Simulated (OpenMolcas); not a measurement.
**doublet H2S+: a chain of runs**

We compute a series of 9 runs (ROHF/pcseg-0, CASSCF(7,6)/pcseg-0, CASPT2(7,6)/pcseg-0, CASPT2[IPEA 0](7,6)/pcseg-0, SC-NEVPT2(7,6)/pcseg-0, PC-NEVPT2(7,6)/pcseg-0, MC-PDFT[tPBE](7,6)/pcseg-0, MRCI(7,6)/pcseg-0, and more) of doublet H2S+. 

Program for the calculation: OpenMolcas 26.06.

### 1 The system as given

The species is H2S+ (3 atoms), meant as a doublet with charge +1. As SMILES of the parent species, `S`. The shape is that of a PBE0-D4/def2-TZVP optimisation. That shape belongs to the parent species and isn't relaxed for this state.

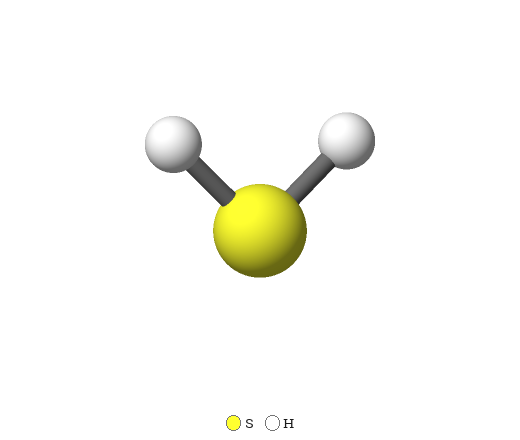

Viewed from a chosen angle; sulfur yellow, hydrogen white.

### 2 The energy at ROHF/pcseg-0 (run 1)

The input, struct.xyz:

```xyz
3

S      0.495500    -0.280600     0.243900
H      0.097900     0.997700     0.162400
H     -0.593400    -0.717100    -0.406300
```

The input, step1.inp:

```
* H2S Hartree-Fock

&GATEWAY
 BasLib = $CurrDir
 Coord = struct.xyz
 Basis = pcseg-0
 Group = NoSym

&SEWARD

&SCF
 UHF
 Charge = 1
 Spin = 2
 PrOrbitals = 1 1

&RASSCF
 FileOrb = $Project.UnaOrb
 Spin = 2
 Nactel = 1 0 0
 Inactive = 8
 Ras2 = 1
 OutOrbitals = Canonical
 OrbListing = Nothing
```

The basis set pcseg-0 is read from a file made from the Basis Set Exchange's data (not shown).

Launch:

```bash
$ export MOLCAS_MEM=1860
$ pymolcas step1.inp > step1.log
```

Log, cut to the lines that bear on the results:

```text
--- Start Module: gateway ---
[...]
--- Stop Module: gateway /rc=_RC_ALL_IS_WELL_ ---
[...]
      Basis functions           17
[...]
--- Start Module: scf ---
[...]
       Convergence after  13 Iterations
[...]
::    Total SCF energy                               -397.8002035672
[...]
      Total spin, S                                     0.5031313396
[...]
--- Stop Module: scf /rc=_RC_ALL_IS_WELL_ ---
[...]
--- Start Module: rasscf ---
[...]
      Number of active orbitals                  1
[...]
      Spin quantum number                      0.5
[...]
      Active orbitals                            1
[...]
      Number of CSFs                             1
[...]
      Number of root(s) required                 1
[...]
      Convergence after  5 iterations
[...]
      printout of CI-coefficients larger than  0.05 for root  1
      energy=    -397.798763
      conf/sym  1     Coeff  Weight
             1  u   1.00000 1.00000
      Natural orbitals and occupation numbers for root  1
      sym 1:   1.000000
      ************************************************************************************************************************
      *                                                    Final results                                                     *
[...]
::    RASSCF root number  1 Total energy:   -397.79876304
[...]
      Total electronic charge=   17.000000
      Total            charge=    1.000000
[...]
      Dipole Moment (debye):
      Origin of the operator (angstrom)=    0.4514   -0.2556    0.2222
                   X= -2.2749E+00               Y=  1.2883E+00               Z= -1.1198E+00           Total=  2.8441E+00
      Center of Charge (angstrom)
[...]
--- Stop Module: rasscf /rc=_RC_ALL_IS_WELL_ ---
[...]
```

It took 4.2 s on 1 thread of AMD EPYC 7R43 (Zen 3), shared host; peak memory 0.37 GiB.

### 3 A single-point energy at CASSCF(7,6)/pcseg-0 (run 2)

struct.xyz is that of step 2.

The input, step2.inp:

```
>>> EXPORT MOLCAS_PRINT=2

&GATEWAY
  BasLib=$CurrDir
  Coord=struct.xyz
  Basis=pcseg-0
  Group=NoSym

&SEWARD

&RASSCF
  FileOrb=$CurrDir/step1.RasOrb
  Spin=2
  Nactel=7 0 0
  Inactive=5
  Ras2=6
  OrbListing=Nothing
```

The basis set pcseg-0 is read from a file made from the Basis Set Exchange's data (not shown).

Launch:

```bash
$ export MOLCAS_MEM=1860
$ pymolcas step2.inp > step2.log
```

Log, cut to the lines that bear on the results:

```text
--- Start Module: gateway ---
[...]
--- Stop Module: gateway /rc=_RC_ALL_IS_WELL_ ---
--- Start Module: seward ---
[...]
      Basis functions           17
--- Stop Module: seward /rc=_RC_ALL_IS_WELL_ ---
[...]
--- Start Module: rasscf ---
[...]
      Number of active orbitals                  6
[...]
      Spin quantum number                      0.5
[...]
      Active orbitals                            6
[...]
      Number of CSFs                           210
[...]
      Number of root(s) required                 1
[...]
      Convergence after 10 iterations
[...]
      printout of CI-coefficients larger than  0.05 for root  1
      energy=    -397.841635
      conf/sym  111111     Coeff  Weight
             1  222u00   0.98407 0.96840
            37  220u02   0.05771 0.00333
            42  2ududu   0.05425 0.00294
            44  2uduud   0.09248 0.00855
            56  202u20   0.08495 0.00722
      Natural orbitals and occupation numbers for root  1
      sym 1:   1.997129   1.966917   1.975941   1.000000   0.034071   0.025943
      ************************************************************************************************************************
      *                                                    Final results                                                     *
[...]
::    RASSCF root number  1 Total energy:   -397.84163475
[...]
      Total electronic charge=   17.000000
      Total            charge=    1.000000
[...]
      Dipole Moment (debye):
      Origin of the operator (angstrom)=    0.4514   -0.2556    0.2222
                   X= -2.1240E+00               Y=  1.2029E+00               Z= -1.0455E+00           Total=  2.6555E+00
      Center of Charge (angstrom)
[...]
--- Stop Module: rasscf /rc=_RC_ALL_IS_WELL_ ---
[...]
```

Run time: 3.6 s. Hardware: 1 thread of AMD EPYC 7R43 (Zen 3), shared host; peak memory 0.37 GiB.

Runs 3 to 8 aren't shown in full; the table further down has their settings and results.

### 4 A single-point energy at MRACPF(7,6)/pcseg-0 (run 9)

struct.xyz is that of step 3.

The input, step9.inp:

```
&GATEWAY
  BasLib = $CurrDir
  Coord = struct.xyz
  Basis = pcseg-0
  Group = NoSym

&SEWARD

&RASSCF
  FileOrb = $CurrDir/step2.RasOrb
  Spin = 2
  Nactel = 7 0 0
  Inactive = 5
  Ras2 = 6
  OrbListing = Nothing

&MOTRA
  LumOrb
  Frozen = 5

&GUGA
  Electrons = 7
  Spin = 2
  Inactive = 0
  Active = 6
  CIAll = 1

&MRCI
  ACPF
```

The basis set pcseg-0 is read from a file made from the Basis Set Exchange's data (not shown).

Launch:

```bash
$ export MOLCAS_MEM=1860
$ pymolcas step9.inp > step9.log
```

Log, cut to the lines that bear on the results:

```text
--- Start Module: gateway ---
[...]
--- Stop Module: gateway /rc=_RC_ALL_IS_WELL_ ---
[...]
      Basis functions           17
[...]
      Number of active orbitals                  6
[...]
      Spin quantum number                      0.5
[...]
      Active orbitals                            6
[...]
      Number of CSFs                           210
[...]
      Number of root(s) required                 1
[...]
      Convergence after  5 iterations
[...]
      printout of CI-coefficients larger than  0.05 for root  1
      energy=    -397.841635
      conf/sym  111111     Coeff  Weight
             1  222u00  -0.98408 0.96840
            37  220u02  -0.05771 0.00333
            42  2ududu  -0.05424 0.00294
            44  2uduud  -0.09247 0.00855
            56  202u20  -0.08494 0.00721
      Natural orbitals and occupation numbers for root  1
      sym 1:   1.997129   1.966920   1.975941   1.000000   0.034068   0.025942
      ************************************************************************************************************************
      *                                                    Final results                                                     *
[...]
::    RASSCF root number  1 Total energy:   -397.84163475
[...]
      Dipole Moment (debye):
      Origin of the operator (angstrom)=    0.4514   -0.2556    0.2222
                   X= -2.1241E+00               Y=  1.2029E+00               Z= -1.0455E+00           Total=  2.6555E+00
      Center of Charge (angstrom)
[...]
      *** WARNING: Default frozen orbitals is overwritten by user input.
      *** Default values:   5
[...]
--- Start Module: guga ---
[...]
--- Stop Module: guga /rc=_RC_ALL_IS_WELL_ ---
--- Start Module: mrci ---
[...]
       USE THE DEFAULT ACPF G-VALUE GFAC=  0.28571428571428570
[...]
    MR ACPF CALCULATION.
[...]
            REFERENCE CI ENERGY:  -397.84163475
[...]
        ACPF CORRELATION ENERGY:    -0.02572573
                    ACPF ENERGY:  -397.86736048
[...]
      Total electronic charge=   17.000000
      Total            charge=    1.000000
[...]
  ACPF State   1     Total energy:   -397.86736048
[...]
--- Stop Module: mrci /rc=_RC_ALL_IS_WELL_ ---
[...]
```

It took 3.9 s on 1 thread of AMD EPYC 7R43 (Zen 3), shared host; peak memory 0.37 GiB.

### 5 The series

```
run                        level   active rule  inactive  energy (Eh)  wall time
  1                 ROHF/pcseg-0             –         –  -397.798763      4.2 s
  2          CASSCF(7,6)/pcseg-0  full valence         5  -397.841635      3.6 s
  3          CASPT2(7,6)/pcseg-0  full valence         5  -397.863116      3.3 s
  4  CASPT2[IPEA 0](7,6)/pcseg-0  full valence         5  -397.863571      3.6 s
  5       SC-NEVPT2(7,6)/pcseg-0  full valence         5  -397.861713      3.3 s
  6       PC-NEVPT2(7,6)/pcseg-0  full valence         5  -397.862029      3.6 s
  7   MC-PDFT[tPBE](7,6)/pcseg-0  full valence         5  -398.317111      4.5 s
  8            MRCI(7,6)/pcseg-0  full valence         5  -397.867158      3.9 s
  9          MRACPF(7,6)/pcseg-0  full valence         5  -397.867360      3.9 s
```

### 6 Results

| quantity | value |
| --- | --- |
| run 9, MRACPF(7,6)/pcseg-0: total energy | -397.86736 Eh |

**Reading.** Below the ROHF energy at the same shape and in the same basis (pcseg-0): CASSCF(7,6) -42.9 mEh; CASPT2(7,6) -64.4 mEh; CASPT2[IPEA 0](7,6) -64.8 mEh; SC-NEVPT2(7,6) -62.9 mEh; PC-NEVPT2(7,6) -63.3 mEh; MRCI(7,6) -68.4 mEh. Active-space methods hold only the correlation inside their space unless a perturbation or CI step follows. All runs together took 34 s, the longest 4.5 s.
